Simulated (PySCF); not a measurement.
# Two runs on C$_{3}$H$_{7}$OPSi

System: C$_{3}$H$_{7}$OPSi, SMILES P[SiH2]C1=COC1.
Method of the first run: TDDFT HF/def2-SVPD, vertical, gas phase, core orbitals frozen in the response (PySCF 2.14.0).

The geometry comes from this level: PBE0-D3(BJ)/def2-SVP. Text and figures count atoms from 1; the logs count them from 0 in places.

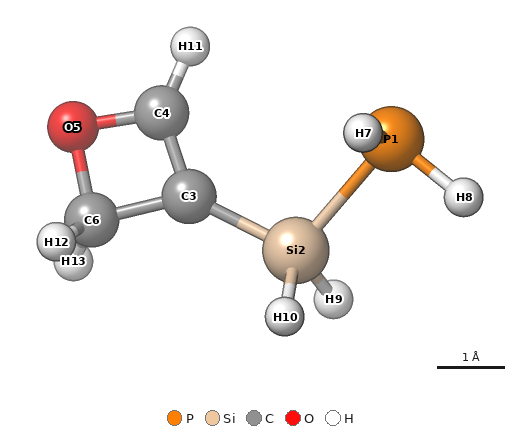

**Figure 1.** The structure (ball-and-stick view, seen at a tilt; atoms are numbered from 1 in the order of the input).

## The input, the first run
```
{"job": {"kind": "uv", "xc": "HF", "basis": "def2-SVPD", "ip": true}, "charge": 0, "multiplicity": 1}
P      2.534440     0.627404    -0.570275
Si     0.979116    -0.855079     0.148724
C     -0.653603    -0.053481    -0.141499
C     -1.105766     1.003728    -0.854154
O     -2.428094     0.954245    -0.547811
C     -2.104909    -0.205873     0.266186
H      2.533342     1.373821     0.647778
H      3.645161    -0.185661    -0.187168
H      1.156442    -2.109867    -0.650067
H      1.127522    -1.225330     1.591851
H     -0.709088     1.773408    -1.523101
H     -2.350678    -0.018311     1.322786
H     -2.636786    -1.095803    -0.104156
```

The first line tells a small driver script what to run in PySCF; the rest is the geometry in Å.

Launched with:
```bash
OMP_NUM_THREADS=1 python <driver script> task.json out
```

Hardware: 1 CPU thread, shared host.

## Output (the first run)
```
final grid: 106288 points
cycle   1  E = -821.7037615477  dE =  1.060e+00  |g| = 5.886e-01  |ddm| = 4.254e+00
cycle   2  E = -821.7914422869  dE = -8.768e-02  |g| = 3.111e-01  |ddm| = 1.113e+00
cycle   3  E = -821.8112619654  dE = -1.982e-02  |g| = 8.312e-02  |ddm| = 5.173e-01
cycle   4  E = -821.8134976045  dE = -2.236e-03  |g| = 2.431e-02  |ddm| = 2.066e-01
cycle   5  E = -821.8137096848  dE = -2.121e-04  |g| = 6.568e-03  |ddm| = 5.606e-02
cycle   6  E = -821.8137332426  dE = -2.356e-05  |g| = 2.235e-03  |ddm| = 1.974e-02
cycle   7  E = -821.8137368455  dE = -3.603e-06  |g| = 7.379e-04  |ddm| = 7.462e-03
cycle   8  E = -821.8137371810  dE = -3.355e-07  |g| = 2.197e-04  |ddm| = 2.077e-03
cycle   9  E = -821.8137372152  dE = -3.424e-08  |g| = 7.801e-05  |ddm| = 6.959e-04
cycle  10  E = -821.8137372199  dE = -4.640e-09  |g| = 2.808e-05  |ddm| = 2.795e-04
cycle  11  E = -821.8137372206  dE = -7.574e-10  |g| = 1.066e-05  |ddm| = 1.223e-04
converged SCF energy = -821.8137372206

Static polarisability (au): isotropic 88.008, principal 69.780 91.678 102.566

Singlet excitations
state   eV       nm        f      main configurations
  1   6.3821    194.3   0.24994   H->L+3 0.51, H->L+4 0.18, H->L+1 0.13
  2   6.9539    178.3   0.02792   H-1->L+4 0.41, H-1->L+6 0.17, H-1->L+3 0.11
  3   7.2164    171.8   0.02111   H->L 0.43, H-1->L 0.13
  4   7.3711    168.2   0.03629   H-1->L 0.30, H->L 0.24, H->L+2 0.10
  5   7.4519    166.4   0.02862   H->L+1 0.48, H->L+2 0.10, H->L+3 0.09
  6   7.6570    161.9   0.42814   H-1->L+1 0.52, H-1->L+5 0.11
  7   7.7424    160.1   0.00451   H->L+2 0.41
  8   8.4015    147.6   0.01208   H-1->L+3 0.33, H-2->L+3 0.12
  9   8.4357    147.0   0.02578   H->L+4 0.45, H->L+3 0.18
 10   8.5794    144.5   0.01870   H->L+5 0.15, H->L+7 0.13, H-1->L+4 0.09

Triplet excitations (Tamm-Dancoff, eV): 3.3815 5.5740 5.6426 6.8397
Vertical ionisation energy (delta-SCF) = 7.9165 eV
```

For the second run the input was changed thus:
```diff
-"xc": "HF"
+"xc": "BHandHLYP"
```

What does this change do to the results?

The total energies belong to different methods, so their difference says nothing on which is more stable or more accurate. The HOMO goes from −9.49 to −7.94 eV. The LUMO goes from 2.30 to 0.64 eV. The dipole moment goes from 1.21 to 1.13 D. The lowest excitation goes from 6.38 to 6.10 eV. The strongest computed line goes from 7.66 to 7.00 eV (the strongest in each run, whichever transition that is). The method changes from HF to BHandHLYP. The SCF takes 13 iterations against 11.

## Output (the second run)
```
coarse grid: 11936 points
cycle   1  E = -823.9487143263  dE =  7.916e-01  |g| = 5.168e-01  |ddm| = 4.423e+00
cycle   2  E = -823.9474201597  dE =  1.294e-03  |g| = 5.790e-01  |ddm| = 1.125e+00
cycle   3  E = -824.0097486465  dE = -6.233e-02  |g| = 7.847e-02  |ddm| = 5.709e-01
cycle   4  E = -824.0106258247  dE = -8.772e-04  |g| = 4.385e-02  |ddm| = 1.405e-01
cycle   5  E = -824.0110952597  dE = -4.694e-04  |g| = 9.691e-03  |ddm| = 6.732e-02
cycle   6  E = -824.0111199291  dE = -2.467e-05  |g| = 2.650e-03  |ddm| = 1.942e-02
cycle   7  E = -824.0111220385  dE = -2.109e-06  |g| = 4.984e-04  |ddm| = 5.299e-03
final grid: 106288 points
cycle   8  E = -824.0858890716  dE = -1.078e-05  |g| = 1.849e-03  |ddm| = 5.715e-02
cycle   9  E = -824.0858891974  dE = -1.258e-07  |g| = 1.844e-03  |ddm| = 7.048e-03
cycle  10  E = -824.0858899294  dE = -7.320e-07  |g| = 2.965e-04  |ddm| = 2.259e-03
cycle  11  E = -824.0858899440  dE = -1.463e-08  |g| = 1.331e-04  |ddm| = 4.866e-04
cycle  12  E = -824.0858899486  dE = -4.562e-09  |g| = 3.076e-05  |ddm| = 2.370e-04
cycle  13  E = -824.0858899488  dE = -2.592e-10  |g| = 9.561e-06  |ddm| = 6.407e-05
converged SCF energy = -824.0858899488

Static polarisability (au): isotropic 91.081, principal 71.235 93.766 108.243

Singlet excitations
state   eV       nm        f      main configurations
  1   6.1030    203.2   0.20827   H->L 0.91
  2   6.4996    190.8   0.00786   H->L+1 0.70, H->L+2 0.17
  3   6.6061    187.7   0.02106   H->L+2 0.63, H->L+1 0.16
  4   6.6681    185.9   0.01684   H-1->L+3 0.58, H->L+3 0.16, H-1->L+4 0.08
  5   6.8053    182.2   0.02647   H-1->L+1 0.38, H->L+4 0.19, H-1->L+2 0.17
  6   6.8782    180.3   0.02102   H->L+4 0.34, H->L+3 0.16, H-1->L+1 0.15
  7   6.9968    177.2   0.21483   H-1->L 0.71, H-1->L+1 0.14
  8   7.2018    172.2   0.07177   H-1->L+2 0.58, H-1->L+1 0.13
  9   7.2431    171.2   0.03594   H->L+3 0.44, H->L+4 0.24, H-1->L+3 0.12
 10   7.6120    162.9   0.00576   H->L+5 0.54, H->L+6 0.10, H-2->L 0.09

Triplet excitations (Tamm-Dancoff, eV): 3.7289 5.6605 5.7228 6.3405
Vertical ionisation energy (delta-SCF) = 8.7963 eV
```

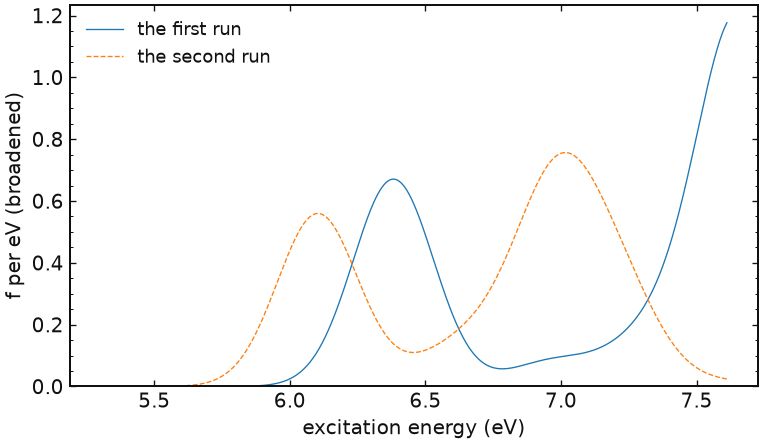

**Figure 2.** Absorption of the two runs from their computed states, each broadened by a Gaussian of 0.35 eV full width; the range ends where the shorter list of states ends.

## The two runs side by side

```tsv
quantity	the first run	the second run
outcome	converged	converged
total energy (hartree)	−821.813737	−824.085890
HOMO (eV)	−9.49	−7.94
LUMO (eV)	2.30	0.64
dipole moment (D)	1.21	1.13
lowest excitation (eV)	6.38	6.10
SCF iterations	11	13
strongest computed line (eV)	7.66	7.00
basis functions	187	187
wall time (shared host)	39 s	2 min
```

Hardware used for the timed runs behind this: one thread of Arm Neoverse V1. The machines were shared with other jobs.
